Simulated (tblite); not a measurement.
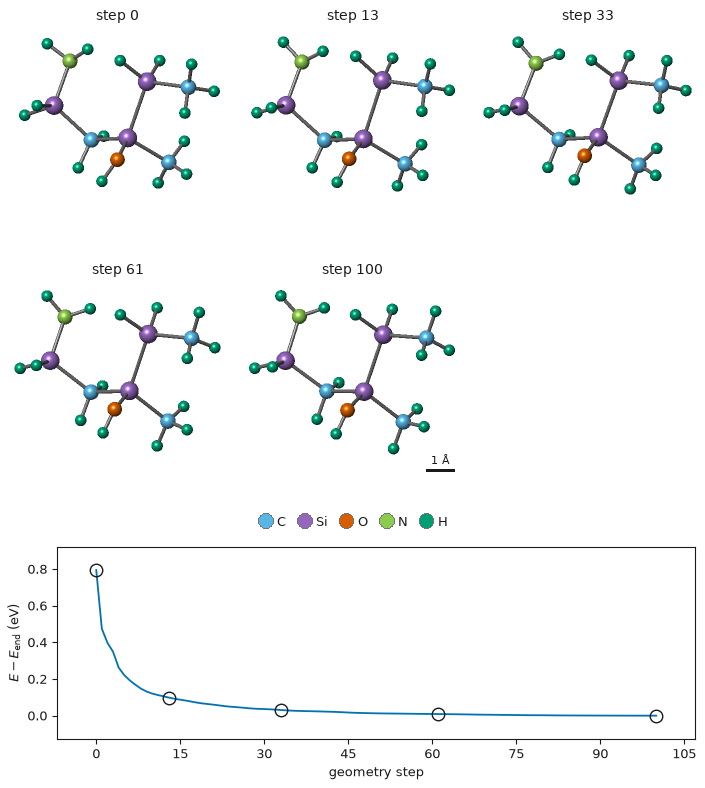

Frames of a relaxation of C3H15NOSi3, marked on the history of the run. A ball-and-stick model, seen at a tilt.

Theory: GFN2-xTB geometry optimisation, gas phase in tblite 0.8.0. 

Q: Describe the path.

A: Over 100 geometry steps the energy falls by 0.794 eV. The largest moves after the best rigid fit, 0.60 Å, are those of H atoms. Largest moves by element: H 0.60 Å, O 0.29 Å, N 0.23 Å, C 0.21 Å, Si 0.15 Å. Near-neighbour distances that change, for instance: Si–Si 2.225 → 2.310 Å, C–Si 1.827 → 1.910 Å, N–Si 1.790 → 1.723 Å, O–Si 1.704 → 1.642 Å. Bond angles that change, for instance: Si–O–H 107.4° → 121.8°, Si–N–H 107.8° → 118.3°, Si–Si–C 105.7° → 113.7°. Among other motions, groups turn about C–Si by about 25°, C–Si by about 25°. The run took 1.2 s on 1 thread of Arm Neoverse V1 (shared host). From step 0 to 13: an H atom moves most (0.19 Å), energy −0.696 eV. From step 13 to 33: H atoms move most (0.21 Å), energy −0.068 eV. From step 33 to 61: an H atom moves most (0.23 Å), energy −0.022 eV. From step 61 to 100: an H atom moves most (0.21 Å), energy −0.009 eV.

```json
{"step": "0", "E − E(0), eV": "0.0000"}
{"step": "1", "E − E(0), eV": "-0.3198"}
{"step": "2", "E − E(0), eV": "-0.3969"}
{"step": "3", "E − E(0), eV": "-0.4457"}
{"step": "4", "E − E(0), eV": "-0.5319"}
{"step": "5", "E − E(0), eV": "-0.5731"}
{"step": "6", "E − E(0), eV": "-0.6024"}
{"step": "7", "E − E(0), eV": "-0.6259"}
{"step": "8", "E − E(0), eV": "-0.6472"}
{"step": "9", "E − E(0), eV": "-0.6630"}
{"step": "10", "E − E(0), eV": "-0.6740"}
{"step": "15", "E − E(0), eV": "-0.7073"}
{"step": "19", "E − E(0), eV": "-0.7278"}
{"step": "24", "E − E(0), eV": "-0.7455"}
{"step": "29", "E − E(0), eV": "-0.7573"}
{"step": "34", "E − E(0), eV": "-0.7656"}
{"step": "38", "E − E(0), eV": "-0.7699"}
{"step": "43", "E − E(0), eV": "-0.7743"}
{"step": "48", "E − E(0), eV": "-0.7802"}
{"step": "53", "E − E(0), eV": "-0.7828"}
{"step": "57", "E − E(0), eV": "-0.7843"}
{"step": "62", "E − E(0), eV": "-0.7859"}
{"step": "67", "E − E(0), eV": "-0.7881"}
{"step": "72", "E − E(0), eV": "-0.7899"}
{"step": "76", "E − E(0), eV": "-0.7915"}
{"step": "81", "E − E(0), eV": "-0.7925"}
{"step": "86", "E − E(0), eV": "-0.7934"}
{"step": "91", "E − E(0), eV": "-0.7939"}
{"step": "95", "E − E(0), eV": "-0.7942"}
{"step": "100", "E − E(0), eV": "-0.7944"}
```
